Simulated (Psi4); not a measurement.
**SnH$_{3}$Cl (charge −1): property calculation (part 1 of 2)**

- system: SnH$_{3}$Cl, charge −1, multiplicity 2
- method: HF/def2-QZVP, UHF, core potentials def2 (Psi4 1.11)

The geometry is that of the parent species in another charge or spin state. The geometry comes from this level: PBE0-D4/def2-TZVP.

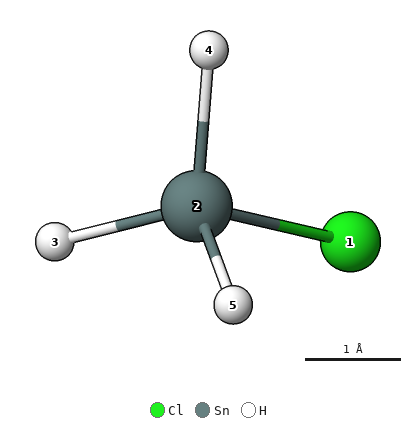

Fig. 1: The input geometry (ball-and-stick view, seen at a tilt; atoms are numbered from 1 in the order of the input). Sticks mark near contacts.

Results in brief

| quantity | value |
| --- | --- |
| outcome | converged |
| total energy | −674.604865 hartree |
| basis functions | 242 |
| ⟨S²⟩ | 0.756 |
| hardware | 1 thread of Intel Xeon (Granite Rapids), 16 GiB of memory available, shared host |
| wall time | 6.3 s |
| peak memory | 0.44 GiB |

The record of the run, not the program, notes: unbound anion.

Input (job.py)
```python
import psi4

psi4.set_memory(1600000000)
psi4.set_num_threads(1)
psi4.core.set_output_file('psi4.out', False)

geom = psi4.geometry("""
-1 2
Cl    -3.47596223     0.62814496     1.94622894
Sn     0.31917474    -0.08409281    -0.18424830
H     -0.22771200     0.68578161    -3.25486428
H      0.98775985    -3.20157400     0.20994857
H      2.49103698     1.83284537     1.20451143
units bohr
symmetry c1
""")

psi4.set_options({
    'basis': 'def2-QZVP',
    'reference': 'uhf',
})

e_tot, wfn = psi4.energy("scf", molecule=geom, return_wfn=True)
psi4.oeprop(wfn, "QUADRUPOLE", "MAYER_INDICES", "NO_OCCUPATIONS", "DIPOLE", title="SCF")
print(f'total energy {e_tot:.8f} hartree = {e_tot * 27.211386:.5f} eV')
```

Command:
```bash
python job.py
```

What the program printed
```
=> Loading Basis Set <=

    Name: DEF2-QZVP
    Role: ORBITAL
    Keyword: BASIS

    !!!  WARNING: ECP capability is in beta. Please check occupations closely.  !!!

         ---------------------------------------------------------
                                   SCF
                              UHF Reference
                        1 Threads,   1525 MiB Core
         ---------------------------------------------------------

  ==> Geometry <==

    Molecular point group: c1
    Full point group: C1

    Geometry (in Bohr), charge = -1, multiplicity = 2:

       Center              X                  Y                   Z               Mass
    ------------   -----------------  -----------------  -----------------  -----------------
         CL          -2.969268725517     0.557247605618     1.666860104777    34.968852682000
         SN           0.825868244483    -0.154990164382    -0.463617135223   119.902201630000
         H            0.278981504483     0.614884255618    -3.534233115223     1.007825032230
         H            1.494453354483    -3.272471354382    -0.069420265223     1.007825032230
         H            2.997730484483     1.761948015618     0.925142594777     1.007825032230

  Running in c1 symmetry.

  Rotational constants: A =      2.08899  B =      0.10916  C =      0.10916 [cm^-1]
  Rotational constants: A =  62626.32731  B =   3272.48304  C =   3272.47960 [MHz]
  Nuclear repulsion =  114.226497034569718

  Charge       = -1
  Multiplicity = 2
  Electrons    = 43
  Nalpha       = 22
  Nbeta        = 21

  ==> Algorithm <==

  SCF Algorithm Type is DF.
  DIIS enabled.
  MOM disabled.
  Fractional occupation disabled.
  Guess Type is SAD.
  Energy threshold   = 1.00e-06
  Density threshold  = 1.00e-06
  Integral threshold = 1.00e-12

  ==> Primary Basis <==

  Basis Set: DEF2-QZVP
    Blend: DEF2-QZVP
    Number of shells: 74
    Number of basis functions: 242
    Number of Cartesian functions: 295
    Spherical Harmonics?: true
    Max angular momentum: 4

  Core potential: DEF2-QZVP
    Number of shells: 4
    Number of ECP primitives: 18
    Number of ECP core electrons: 28
    Max angular momentum: 3

   => Loading Basis Set <=

    Name: (DEF2-QZVP AUX)
    Role: JKFIT
    Keyword: DF_BASIS_SCF

  ==> Integral Setup <==

  DFHelper Memory: AOs need 0.185 GiB; user supplied 1.118 GiB.
  SCF_SUBTYPE=INCORE selected. In-core MEM_DF algorithm will be used.
  Using in-core AOs.

  ==> MemDFJK: Density-Fitted J/K Matrices <==

    J tasked:                   Yes
    K tasked:                   Yes
    wK tasked:                   No
    Memory [MiB]:              1144
    Algorithm:                 Core
    Schwarz Cutoff:           1E-12
    Mask sparsity (%):       3.4492
    Fitting Condition:        1E-10

   => Auxiliary Basis Set <=

  Basis Set: (DEF2-QZVP AUX)
    Blend: DEF2-UNIVERSAL-JKFIT
    Number of shells: 102
    Number of basis functions: 400
    Number of Cartesian functions: 524
    Spherical Harmonics?: true
    Max angular momentum: 5

  Minimum eigenvalue in the overlap matrix is 2.9987367915E-04.
  Reciprocal condition number of the overlap matrix is 4.4838836949E-05.
    Using symmetric orthogonalization.

  ==> Pre-Iterations <==

  SCF Guess: Superposition of Atomic Densities via on-the-fly atomic UHF (no occupation information).

   -------------------------
    Irrep   Nso     Nmo
   -------------------------
     A        242     242
   -------------------------
    Total     242     242
   -------------------------

  ==> Iterations <==

                           Total Energy        Delta E     RMS |[F,P]|

   @DF-UHF iter SAD:  -673.08217232191964   -6.73082e+02   0.00000e+00
   @DF-UHF iter   1:  -674.40301227725354   -1.32084e+00   2.47850e-03 DIIS/ADIIS
   @DF-UHF iter   2:  -674.54854925626364   -1.45537e-01   1.66851e-03 DIIS/ADIIS
   @DF-UHF iter   3:  -674.59760327900869   -4.90540e-02   1.66655e-04 DIIS/ADIIS
   @DF-UHF iter   4:  -674.60052142015797   -2.91814e-03   1.04194e-04 DIIS/ADIIS
   @DF-UHF iter   5:  -674.60224816776508   -1.72675e-03   6.50047e-05 DIIS
   @DF-UHF iter   6:  -674.60395602128176   -1.70785e-03   4.20638e-05 DIIS
   @DF-UHF iter   7:  -674.60468402845493   -7.28007e-04   1.69413e-05 DIIS
   @DF-UHF iter   8:  -674.60481201755067   -1.27989e-04   9.14040e-06 DIIS
   @DF-UHF iter   9:  -674.60485311228399   -4.10947e-05   4.03621e-06 DIIS
   @DF-UHF iter  10:  -674.60486278555686   -9.67327e-06   2.01019e-06 DIIS
   @DF-UHF iter  11:  -674.60486467709768   -1.89154e-06   9.92475e-07 DIIS
   @DF-UHF iter  12:  -674.60486524166208   -5.64564e-07   4.67471e-07 DIIS
  Energy and wave function converged.

  ==> Post-Iterations <==

   @Spin Contamination Metric:   5.524338408E-03
   @S^2 Expected:                7.500000000E-01
   @S^2 Observed:                7.555243384E-01
   @S   Expected:                5.000000000E-01
   @S   Observed:                5.000000000E-01

    Orbital Energies [Eh]
    ---------------------

    Alpha Occupied:

       1A   -104.638975     2A    -10.366957     3A     -7.834330
       4A     -7.831838     5A     -7.831838     6A     -5.705588
       7A     -3.897033     8A     -3.893513     9A     -3.893513
      10A     -1.171350    11A     -1.163259    12A     -1.163258
      13A     -1.157820    14A     -1.157820    15A     -0.900044
      16A     -0.512366    17A     -0.325608    18A     -0.320643
      19A     -0.320639    20A     -0.265849    21A     -0.265844
      22A      0.037813

    Alpha Virtual:

      23A      0.212135    24A      0.212135    25A      0.251365
      26A      0.280105    27A      0.295552    28A      0.295557
      29A      0.304780    30A      0.372533    31A      0.372537
      32A      0.377469    33A      0.414159    34A      0.414160
      35A      0.477541    36A      0.477543    37A      0.490287
      38A      0.510352    39A      0.530525    40A      0.530529
      41A      0.635658    42A      0.654698    43A      0.654701
      44A      0.687734    45A      0.687737    46A      0.705864
      47A      0.756972    48A      0.756978    49A      0.776334
      50A      0.820248    51A      0.820249    52A      0.841862
      53A      0.876008    54A      0.876010    55A      0.878201
      56A      0.922526    57A      0.936685    58A      0.936688
      59A      1.021857    60A      1.061767    61A      1.061772
      62A      1.092179    63A      1.126314    64A      1.141196
      65A      1.141206    66A      1.174392    67A      1.174395
      68A      1.195691    69A      1.357178    70A      1.456384
      71A      1.456390    72A      1.507953    73A      1.507959
      74A      1.518862    75A      1.518864    76A      1.545424
      77A      1.572260    78A      1.572262    79A      1.576608
      80A      1.637253    81A      1.637255    82A      1.642104
      83A      1.646125    84A      1.646132    85A      1.696293
      86A      1.719803    87A      1.734367    88A      1.734370
      89A      1.764498    90A      1.783793    91A      1.783799
      92A      1.784760    93A      1.869306    94A      1.964589
      95A      1.964596    96A      2.018608    97A      2.018621
      98A      2.019309    99A      2.050804   100A      2.122874
     101A      2.122889   102A      2.173219   103A      2.173222
     104A      2.178871   105A      2.217000   106A      2.217007
     107A      2.341977   108A      2.341983   109A      2.345768
     110A      2.431085   111A      2.491791   112A      2.524554
     113A      2.544541   114A      2.544550   115A      2.558491
     116A      2.558496   117A      2.660047   118A      2.700315
     119A      2.700339   120A      2.772740   121A      2.816722
     122A      2.896624   123A      2.896632   124A      3.000895
     125A      3.000902   126A      3.014721   127A      3.092343
     128A      3.102128   129A      3.133166   130A      3.133177
     131A      3.135521   132A      3.164437   133A      3.164444
     134A      3.224449   135A      3.224462   136A      3.281800
     137A      3.650317   138A      3.650350   139A      3.695559
     140A      3.715446   141A      3.732462   142A      3.732468
     143A      3.800525   144A      3.800529   145A      3.867121
     146A      3.867134   147A      3.977507   148A      3.977510
     149A      4.062794   150A      4.103675   151A      4.143154
     152A      4.143154   153A      4.148167   154A      4.157588
     155A      4.193865   156A      4.216065   157A      4.216066
     158A      4.377149   159A      4.377159   160A      4.519240
     161A      4.524019   162A      4.524020   163A      4.539853
     164A      4.607742   165A      4.638223   166A      4.638230
     167A      4.876396   168A      4.997813   169A      4.997815
     170A      5.552791   171A      6.149306   172A      6.149360
     173A      6.256549   174A      6.258542   175A      6.284290
     176A      6.284292   177A      6.291843   178A      6.291847
     179A      6.361673   180A      6.400946   181A      6.400953
     182A      6.442432   183A      6.452686   184A      6.483817
     185A      6.483829   186A      6.648829   187A      6.662838
     188A      6.662845   189A      6.708427   190A      6.708436
     191A      6.809980   192A      6.809989   193A      6.893203
     194A      6.894981   195A      8.219186   196A      8.219191
     197A      8.227925   198A      8.237004   199A      8.302458
     200A      8.302475   201A      8.484868   202A      8.491511
     203A      8.491515   204A      8.550468   205A      8.561652
     206A      8.561652   207A      8.698251   208A      8.698285
     209A      8.931350   210A      8.931368   211A      8.948167
     212A      8.996521   213A      8.996540   214A      9.041120
     215A      9.085231   216A      9.172481   217A      9.417705
     218A      9.417712   219A      9.480937   220A     10.232765
     221A     10.232777   222A     10.287589   223A     10.287599
     224A     10.311832   225A     10.435790   226A     10.714341
     227A     11.506552   228A     11.506553   229A     11.602619
     230A     11.602619   231A     11.760742   232A     13.378523
     233A     29.897525   234A     35.571084   235A     35.594620
     236A     35.594657   237A     43.481939   238A     43.481939
     239A     43.537331   240A     73.435452   241A    100.323595
     242A    530.486241

    Beta Occupied:

       1A   -104.637347     2A    -10.364758     3A     -7.830776
       4A     -7.830776     5A     -7.830375     6A     -5.703687
       7A     -3.895023     8A     -3.892561     9A     -3.892561
      10A     -1.168023    11A     -1.162560    12A     -1.162559
      13A     -1.156504    14A     -1.156504    15A     -0.889043
      16A     -0.499744    17A     -0.318525    18A     -0.318520
      19A     -0.311016    20A     -0.266935    21A     -0.266931

    Beta Virtual:
```
